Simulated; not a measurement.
**HoMo: density, localisation and related maps**

```cif
data_structure
_symmetry_space_group_name_H-M 'P 1'
_symmetry_Int_Tables_number 1
_cell_length_a 5.5149
_cell_length_b 5.5149
_cell_length_c 5.5149
_cell_angle_alpha 90.000
_cell_angle_beta 90.000
_cell_angle_gamma 90.000
_cell_volume 167.73
loop_
_atom_site_label
_atom_site_type_symbol
_atom_site_fract_x
_atom_site_fract_y
_atom_site_fract_z
_atom_site_occupancy
Ho1 Ho 0.00000 0.00000 0.00000 1
Ho2 Ho 0.50000 0.50000 0.00000 1
Ho3 Ho 0.50000 0.00000 0.50000 1
Ho4 Ho 0.00000 0.50000 0.50000 1
Mo1 Mo 0.50000 0.00000 0.00000 1
Mo2 Mo 0.00000 0.50000 0.00000 1
Mo3 Mo 0.00000 0.00000 0.50000 1
Mo4 Mo 0.50000 0.50000 0.50000 1
```

Space group Fm-3m; built by placing these elements on a known structure type; computed pressure about 16 GPa in this cell; not the lowest SCF solution found, which lies 34 meV/atom lower; Hubbard U of 1.43 eV on Mo d only; spin-polarised.

These are results of DFT, PAW plane waves, r2SCAN+U, not measurements.

In a PAW calculation such maps are meaningful between the atoms, not at the nuclei.

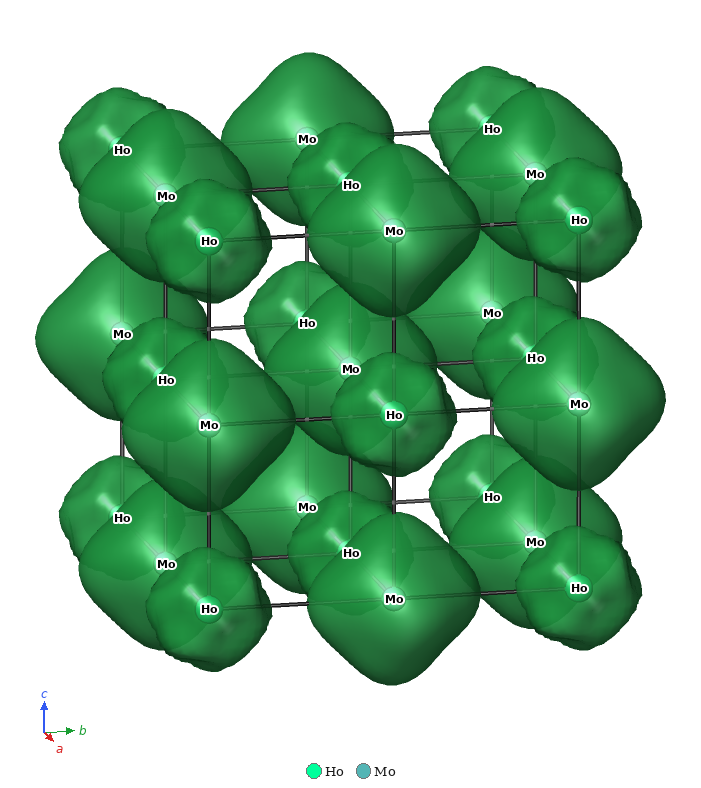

Figure 1. Isosurface of the spin density (up minus down) at +0.15 e/Å³ (green), seen slightly off an axis. Sticks mark near contacts.

**Describe the spin distribution.**

The spin density sits on Ho: +4.1 μB (×4); Mo: +2.3 μB (×4) in one cell of 8 atoms: parallel moments (a ferromagnetic arrangement) in this solution. The cell of the calculation (2 atoms) carries 7.0 μB of net spin moment.

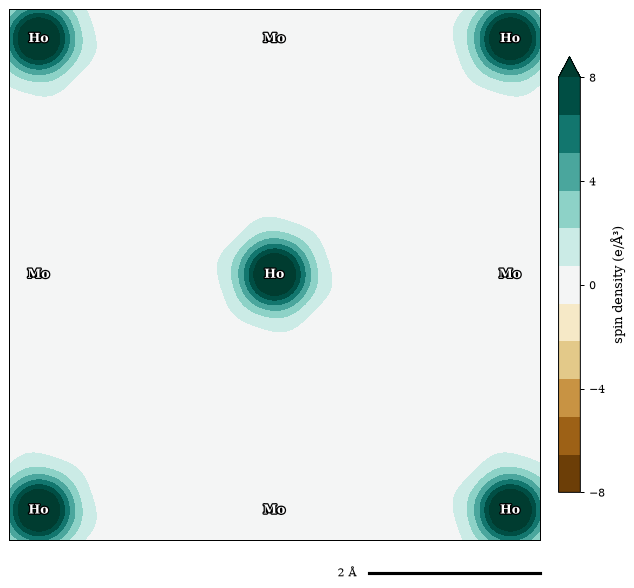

Figure 2. Spin density (up minus down) on the (001) plane of the conventional cell.

**Describe what can be read from this map.**

The section cuts through Ho and Mo sites. The spin density sits on Ho: +4.1 μB (×4); Mo: +2.3 μB (×4) in one cell of 8 atoms: parallel moments (a ferromagnetic arrangement) in this solution. The cell of the calculation (2 atoms) carries 7.0 μB of net spin moment.

**What Bader charges does the calculation give?**

Electrons move from Ho towards Mo. Bader charges: Ho +0.96 and Mo −0.96 e.

Cost: the run behind this (2 atoms in its input) took 2.6 min on one thread of AMD EPYC 7R43 (Zen 3). The command was `dft run input.yaml --threads 1 --pin off --max-ram 2560MiB --backend cpu --events-out ev --progress --plain --runs-dir out`. The host was shared, and the program was a development build.
